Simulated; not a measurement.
**Single-point calculation, with input and output: C3H4Se**

C3H4Se, set up with UKS TPSS-d3bjatm/ANO-RCC-VTZP.

The geometry comes from this level: PBE0-D4/def2-TZVP.

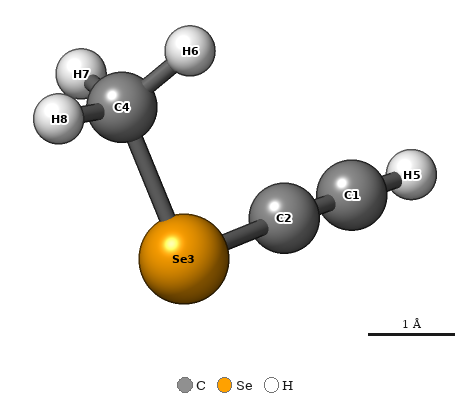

The structure (ball-and-stick view, seen at a tilt; atoms are numbered from 1 in the order of the input). Bond lengths as drawn: C–C 1.21 Å, C–H 1.06 to 1.09 Å and C–Se 1.82 to 1.95 Å.

## What the run reported

```csv
quantity,value
outcome,refused by the program
hardware,"2 threads of Arm Neoverse V1, 23 GiB of memory available, shared host"
```

## What went wrong

The input was spoiled on purpose: method. The program refused the input: “YAML parse error: error: line 15 column 19: hamiltonian.xc: no functional is named "TPSS" …”

## Input file
```yaml
crystal:
  periodic: [false, false, false]
  atoms:
    - {symbol: C, position_ang: [2.287062, 0.571874, 0.083007]}
    - {symbol: C, position_ang: [1.328661, -0.093831, 0.383917]}
    - {symbol: Se, position_ang: [-0.076108, -1.139295, 0.880947]}
    - {symbol: C, position_ang: [-1.452527, -0.247694, -0.170906]}
    - {symbol: H, position_ang: [3.132282, 1.161290, -0.184235]}
    - {symbol: H, position_ang: [-1.541436, 0.788593, 0.145622]}
    - {symbol: H, position_ang: [-1.206545, -0.314656, -1.227785]}
    - {symbol: H, position_ang: [-2.379191, -0.783480, 0.033534]}
basis:
  gaussian: {orbitals: ANO-RCC-VTZP}
magnetization: {spin_polarized: true, initial_magnetization: 0}
hamiltonian: {xc: {name: TPSS}, dispersion: d3bjatm}
scf: {lower_state_search: full}
output: {forces: true}
```

Launch command:
```bash
dft run in.yaml --threads 2 --pin off --events-out ev --progress --plain --max-ram 4352MiB
```

## The program's output
```
Error: YAML parse error: error: line 15 column 19: hamiltonian.xc: no functional is named "TPSS"; the names, which are not case-sensitive, are SVWN5, SPW92, PBE, PBE0, PBEsol, revPBE, revPBE0, RPBE, rPW86-PBE, HSE06, wPBEh, LC-wPBE, HISS, HF, BLYP, B3LYP, B3LYP5, BHLYP, CAM-B3LYP, r2SCAN, r2SCANh, r2SCAN0, r2SCAN50, B97, wB97, wB97X, wB97X-V, B97M-V, wB97M-V, B2PLYP, B2GP-PLYP, PBE0-DH, PBE-QIDH
  --> <input>:15:19
   |
13 |   gaussian: {orbitals: ANO-RCC-VTZP}
14 | magnetization: {spin_polarized: true, initial_magnetization: 0}
15 | hamiltonian: {xc: {name: TPSS}, dispersion: d3bjatm}
   |                   ^ hamiltonian.xc: no functional is named "TPSS"; the names, which are not case-sensitive, are SVWN5, SPW92, PBE, PBE0, PBEsol, revPBE, revPBE0, RPBE, rPW86-PBE, HSE06, wPBEh, LC-wPBE, HISS, HF, BLYP, B3LYP, B3LYP5, BHLYP, CAM-B3LYP, r2SCAN, r2SCANh, r2SCAN0, r2SCAN50, B97, wB97, wB97X, wB97X-V, B97M-V, wB97M-V, B2PLYP, B2GP-PLYP, PBE0-DH, PBE-QIDH
16 | scf: {lower_state_search: full}
17 | output: {forces: true}
   |
```

The run behind this (8 atoms in its input) lasted 0.05 s of wall time on 2 threads of Arm Neoverse V1. The machine was shared, and the program was a development build.
